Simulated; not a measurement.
A series of calculations on ZrNH3ClF3

Part 1: Relaxation

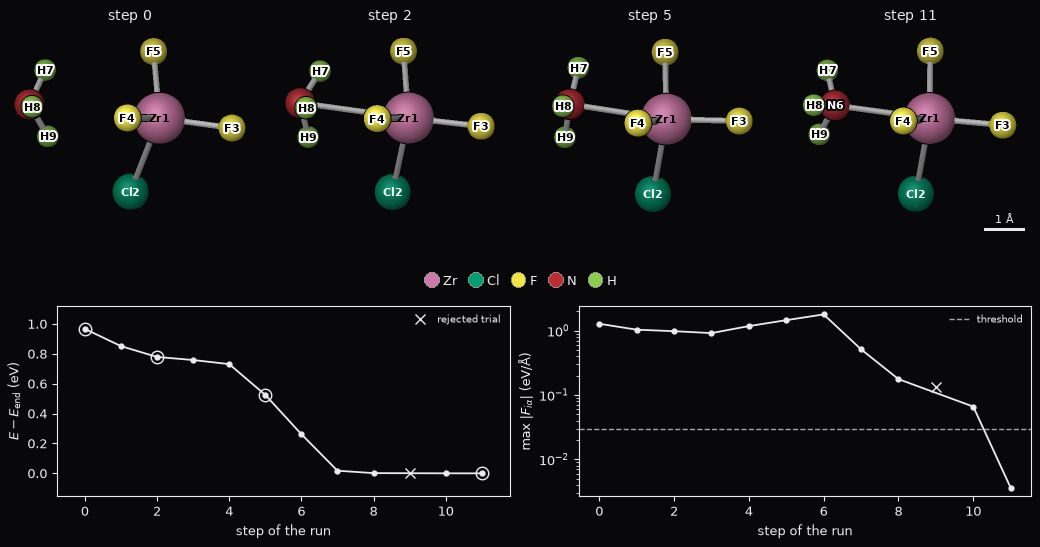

Frames of a relaxation of ZrNH3ClF3, marked on the history of the run. The picture is a ball-and-stick view, seen at a tilt.

The run was meant to prepare an end point of a later path (reaction) calculation, from a guessed geometry; whether the relaxed structure still is that end point isn't judged here.

All numbers below come from an electronic-structure code, RKS PBE/def2-SVP.

Input file:
```yaml
crystal:
  periodic: [false, false, false]
  atoms:
    - { symbol: Zr, position_ang: [0.166621, 0.024812, 0.027257] }
    - { symbol: Cl, position_ang: [0.39954, -0.213611, 2.485448] }
    - { symbol: F, position_ang: [1.923799, 0.057152, -0.688051] }
    - { symbol: F, position_ang: [-0.633832, 1.668964, -0.503554] }
    - { symbol: F, position_ang: [-0.698163, -1.454386, -0.802965] }
    - { symbol: "N", position_ang: [-2.93975, -0.025688, 1.409424] }
    - { symbol: H, position_ang: [-2.959528, -0.803953, 0.742477] }
    - { symbol: H, position_ang: [-2.892975, 0.871236, 0.915113] }
    - { symbol: H, position_ang: [-2.137612, -0.124526, 2.066751] }
basis:
  gaussian: { orbitals: def2-SVP }
hamiltonian:
  xc: pbe
relax:
  f_tol: 0.03
  max_steps: 50
output:
  orbitals: {}
```

Run as
```bash
dft run input.yaml --threads 4 --pin off --max-ram 5120MiB --backend cpu --events-out ev --progress --plain --runs-dir out
```

**What happens along the run?**

The largest move after the best rigid fit is that of N6, 0.67 Å. Largest moves by element: N 0.67 Å, Zr 0.26 Å, F 0.24 Å, H 0.22 Å, Cl 0.15 Å. Near-neighbour distances that change, for instance: Zr1–N6 3.400 → 2.476 Å, Zr1–H7 3.312 → 3.016 Å, Zr1–H8 3.296 → 3.016 Å, Zr1–Cl2 2.481 → 2.396 Å. New bonds form, among them: Zr1–N6 (3.40 → 2.48 Å). Among the angles between lasting bonds that change: F3–Zr1–F4 105.6° → 99.0°, Cl2–Zr1–F3 106.8° → 100.4°, F4–Zr1–F5 111.0° → 116.8°. Over 10 accepted moves (11 points after the start) the energy falls by 0.967 eV. The largest force component goes from 1.3 to 0.0036 eV/Å. The line search rejected the trial step at point 9 of the run, counted from 0. From step 0 to 2: H7 moves most (0.39 Å), energy −0.188 eV. From step 2 to 5: N6 moves most (0.25 Å), energy −0.254 eV. From step 5 to 11: H atoms move most (0.29 Å), energy −0.525 eV.

Limits of the set-up: the start holds two separate molecules, 2.6 Å apart at their closest, whose relative position is a soft coordinate and is computed without a dispersion correction.

Part 2: Relaxation

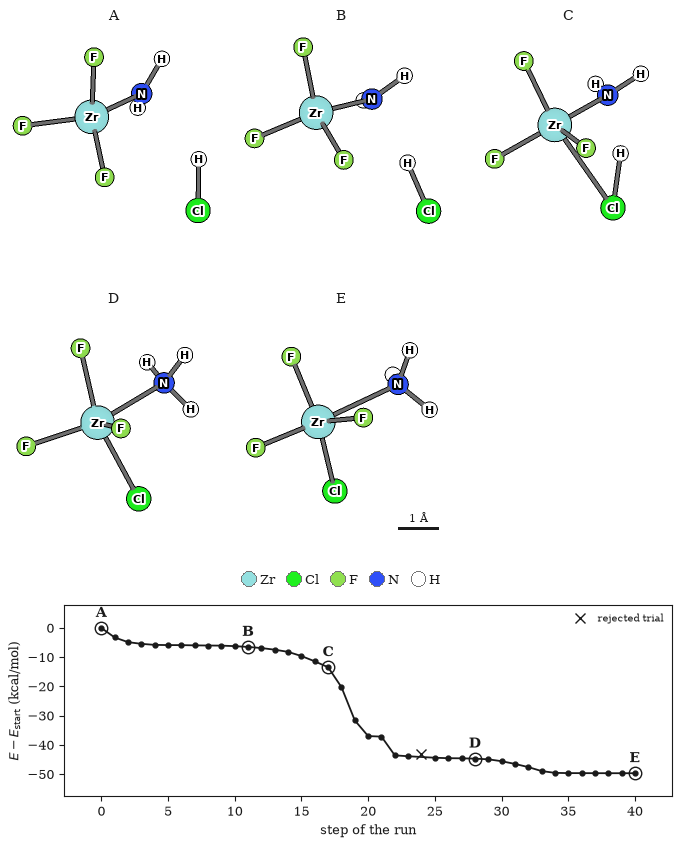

Frames of a relaxation of ZrNH3ClF3, marked on the history of the run. Style: ball-and-stick. Shown from a free direction.

The run was meant to prepare an end point of a later path (reaction) calculation, from a guessed geometry; whether the relaxed structure still is that end point isn't judged here.

Computed with an electronic-structure code, RKS PBE/def2-SVP.

Input file:
```yaml
crystal:
  periodic: [false, false, false]
  atoms:
    - { symbol: Zr, position_ang: [-0.538444, 0.038382, -0.426064] }
    - { symbol: Cl, position_ang: [0.044223, 0.14075, 3.253291] }
    - { symbol: F, position_ang: [1.244196, -0.056238, 0.257703] }
    - { symbol: F, position_ang: [-0.620738, 1.659087, -1.426543] }
    - { symbol: F, position_ang: [-0.776658, -1.458774, -1.580969] }
    - { symbol: "N", position_ang: [-2.299644, -0.028834, 0.828058] }
    - { symbol: H, position_ang: [-3.017484, -0.763425, 0.77853] }
    - { symbol: H, position_ang: [-2.722644, 0.795239, 1.272679] }
    - { symbol: H, position_ang: [-1.084707, -0.326187, 2.695216] }
basis:
  gaussian: { orbitals: def2-SVP }
hamiltonian:
  xc: pbe
relax:
  f_tol: 0.03
  max_steps: 50
output:
  orbitals: {}
```

Command:
```bash
dft run input.yaml --threads 4 --pin off --max-ram 5120MiB --backend cpu --events-out ev --progress --plain --runs-dir out
```

**What happens along the run?**

Over 39 accepted moves (40 points after the start) the energy falls by 49.7 kcal/mol. Largest force component: 1.3 eV/Å at the start, 0.017 eV/Å at the end. The line search rejected the trial step at point 24 of the run, counted from 0. The forces were under the threshold at step 35 (counted from 0), but the run went on from there. The largest move after the best rigid fit is that of Cl2, 2.46 Å. Largest moves by element: Cl 2.46 Å, F 2.25 Å, H 1.07 Å, N 0.87 Å, Zr 0.61 Å. Some distances before and after: Cl2–H9 1.343 → 3.231 Å, Zr1–Cl2 3.727 → 2.394 Å, N6–H9 2.247 → 1.030 Å, Zr1–N6 2.163 → 2.462 Å. New bonds form, among them: N6–H9 (2.25 → 1.03 Å), Zr1–Cl2 (3.73 → 2.39 Å). Bonds break, among them: Cl2–H9 (1.34 → 3.23 Å). Among the angles between lasting bonds that change: F4–Zr1–N6 107.2° → 176.9°, F3–Zr1–N6 123.4° → 79.4°, F5–Zr1–N6 103.0° → 79.2°. Cost: 46 s on 4 threads of INTEL(R) XEON(R) PLATINUM 8581C CPU @ 2.10GHz (Emerald Rapids), with other jobs on the host, peak memory 0.19 GiB. From step 0 to 11: H7 moves most (0.71 Å), energy −6.48 kcal/mol. From step 11 to 17: Cl2 moves most (1.13 Å), energy −6.95 kcal/mol. From step 17 to 28: H9 moves most (1.00 Å), energy −31.2 kcal/mol. From step 28 to 40: Cl2 moves most (1.04 Å), energy −4.98 kcal/mol.

```
step  E − E(0), kcal/mol  largest force component, eV/Å      note
   0                0.00                         1.3007          
   1               -3.25                         0.6413          
   2               -4.84                         0.3658          
   3               -5.42                         0.3531          
   4               -5.77                         0.1535          
   5               -5.85                         0.1227          
   6               -5.86                         0.2578          
   7               -5.94                         0.0842          
   8               -5.99                         0.0845          
   9               -6.03                         0.4059          
  10               -6.20                         0.1639          
  12               -6.86                         0.2628          
  13               -7.43                         0.2577          
  15               -9.60                         0.2619          
  16              -11.40                         0.2941          
  18              -20.22                         1.6509          
  19              -31.59                         0.8151          
  21              -37.14                         3.4926          
  23              -43.85                         0.6331          
  24              -43.11                         1.2177  rejected
  26              -44.51                         0.0531          
  27              -44.55                         0.0588          
  29              -44.89                         0.5200          
  31              -46.47                         0.6983          
  32              -47.55                         0.5634          
  34              -49.53                         0.1795          
  35              -49.61                         0.0262          
  37              -49.64                         0.0129          
  38              -49.65                         0.0463          
  40              -49.65                         0.0171
```

Limits of the set-up: the start holds two separate molecules, 2.2 Å apart at their closest, whose relative position is a soft coordinate and is computed without a dispersion correction.

Part 3: Path

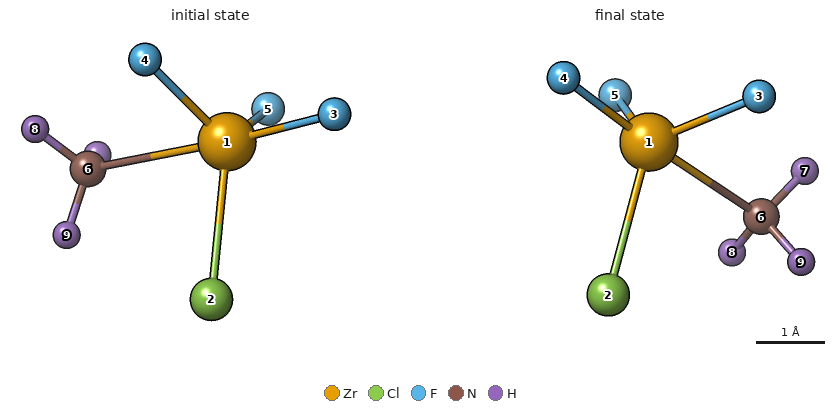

The two relaxed end points of a path for ZrNH₃ClF₃. Style: ball-and-stick. Shown at a tilt.

The calculation used RKS PBE/def2-SVP.

Run with 5 movable images; climbing image; force threshold 0.05 eV/Å; iteration limit 60.

Start:
```xyz
9

Zr   -0.0543    0.0193    0.1687
Cl    0.5424   -0.2236    2.4770
F     1.6851    0.0532   -0.6366
F    -0.6886    1.7394   -0.4108
F    -0.7731   -1.5190   -0.7336
N    -2.3522   -0.0135    1.0901
H    -2.9048   -0.7982    0.7160
H    -2.8692    0.8486    0.8653
H    -2.3573   -0.1063    2.1158
```

End:
```xyz
9

Zr   -0.2025    0.4573    0.0974
Cl   -0.0954    1.6645    2.1624
F     0.3562   -1.3821    0.1152
F     1.2874    1.2242   -0.8358
F    -1.6010    0.9221   -1.1376
N    -2.1452   -0.5949    1.1829
H    -2.5445   -1.3577    0.6156
H    -2.9123    0.0717    1.3522
H    -1.9146   -1.0050    2.0996
```

What barrier does the band find between them, and by what path?

Answer. Forward barrier 0.216 eV, backward barrier 0.224 eV, with image 3 at the top; the reaction energy is −0.009 eV. No bond forms or breaks between the ends. Among the angles between lasting bonds that change up to the highest image: F3–Zr1–N6 177.0° → 124.3°, F4–Zr1–N6 79.5° → 121.6°. The band is converged. At the top, the vibrational analysis gives one imaginary mode (42i cm⁻¹), as a transition state must have.

Energies of the converged images:

| image | path (Å) | E (eV) |
| --- | --- | --- |
| 0 | 0.00 | 0.000 |
| 1 | 0.82 | 0.077 |
| 2 | 1.65 | 0.183 |
| 3 | 2.47 | 0.216 |
| 4 | 3.34 | 0.181 |
| 5 | 4.21 | 0.075 |
| 6 | 5.08 | -0.009 |

The geometry at the top of the path:

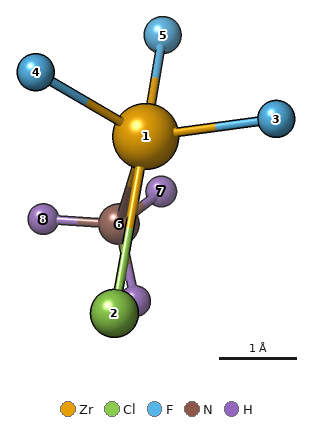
